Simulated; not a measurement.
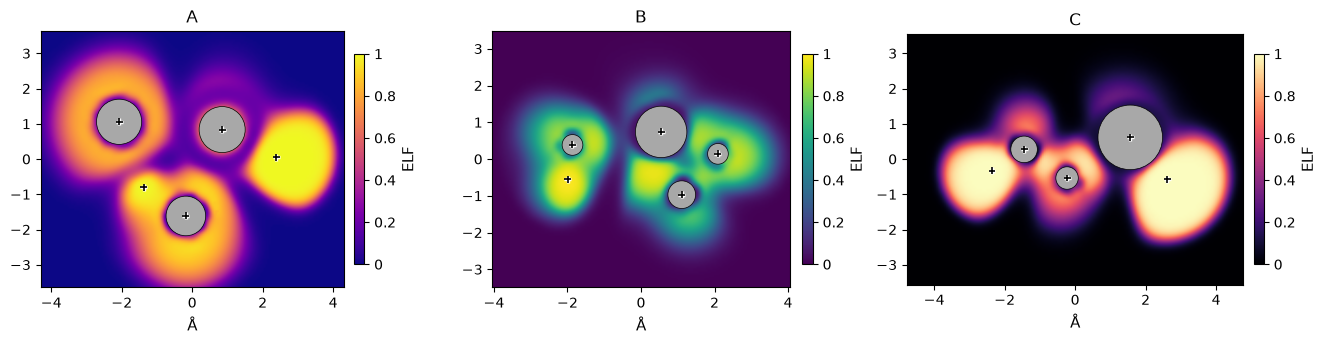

The electron localisation function of 3 systems, each on a plane through atoms (crosses mark nuclei in the plane; grey discs cover the cores).

Method: RKS PBE0-D4/def2-TZVPP.

System 1: BrH5SSn, the plane of atoms Sn1, S7 and H6. A transition-state structure; geometry: PBE0-D4/def2-TZVP; core potentials replace the inner electrons of Sn.

```csv
atom,x (Å),y (Å),z (Å)
Sn,-0.8777,-0.4854,-0.2221
Br,1.8089,-1.4999,0.3740
H,-0.7588,-1.4307,-1.6215
H,-1.2241,-1.1315,1.3069
H,-2.1093,0.6943,-0.5163
H,1.7054,0.4495,0.0112
S,0.8298,1.5502,-0.3131
H,0.6256,1.8536,0.9808
```

System 2: CH8GaN, the plane of atoms N2, Ga1 and H5. The product side of a reaction path; geometry: PBE0-D4/def2-TZVP.

```xyz
11

Ga   -0.6926    1.3491   -0.7004
N     0.5948    0.0632    0.4120
C     0.2048   -1.3490    0.3545
H    -2.0442    1.0349    0.0622
H     0.0247    2.7288   -0.4043
H     1.5348    0.1908    0.0532
H    -0.4891    0.6973   -2.1290
H     0.6011    0.3948    1.3704
H     0.8777   -1.9944    0.9247
H    -0.8079   -1.4483    0.7446
H     0.1959   -1.6674   -0.6877
```

System 3: CH3ClOSi···H2O, the plane of atoms Si1, O3 and C4. The product side of a reaction path; geometry: PBE0-D4/def2-TZVP.

```json
{"atom": "Si", "x (Å)": "-0.5537", "y (Å)": "0.6353", "z (Å)": "0.0857"}
{"atom": "O", "x (Å)": "1.6141", "y (Å)": "0.0846", "z (Å)": "1.0672"}
{"atom": "O", "x (Å)": "-1.9364", "y (Å)": "0.1740", "z (Å)": "-0.7009"}
{"atom": "C", "x (Å)": "-0.9742", "y (Å)": "-0.9544", "z (Å)": "-0.6383"}
{"atom": "H", "x (Å)": "1.8537", "y (Å)": "-0.7616", "z (Å)": "0.6772"}
{"atom": "H", "x (Å)": "-0.7782", "y (Å)": "1.1000", "z (Å)": "1.4583"}
{"atom": "Cl", "x (Å)": "0.4907", "y (Å)": "2.0435", "z (Å)": "-0.9923"}
{"atom": "H", "x (Å)": "2.2442", "y (Å)": "0.7254", "z (Å)": "0.7211"}
{"atom": "H", "x (Å)": "-1.3469", "y (Å)": "-1.7960", "z (Å)": "-0.0553"}
{"atom": "H", "x (Å)": "-0.6133", "y (Å)": "-1.2508", "z (Å)": "-1.6228"}
```

Which map belongs to which system?

Panel A is system 1, BrH5SSn: the plane holds Sn, Br, H and S. Sn–S (2.66 Å): the ELF peaks at about 0.90 in the valence shell of S, 0.9 Å from its nucleus, and drops to about 0.15 between the two atoms. Panel B is system 3, CH3ClOSi···H2O: the plane holds Si, O, C and H. Si1···O2 (2.44 Å): the ELF is about 0.25 at the midpoint. Panel C is system 2, CH8GaN: the plane holds Ga, N, C and H. C–N (1.47 Å): the ELF peaks at about 0.95 between the atoms; a covalent bond.

Run times: 3 timed runs behind this (PBE0-D4/def2-TZVPP; inputs of 8 to 11 atoms) needed 2.1 to 3 s of wall time each, on 4 threads of Arm Neoverse V1. Launch command: `dft run in.yaml --threads 4 --pin off --events-out ev --progress --plain --max-ram 9574MiB`. The hosts were shared with other jobs. The program was a development build.
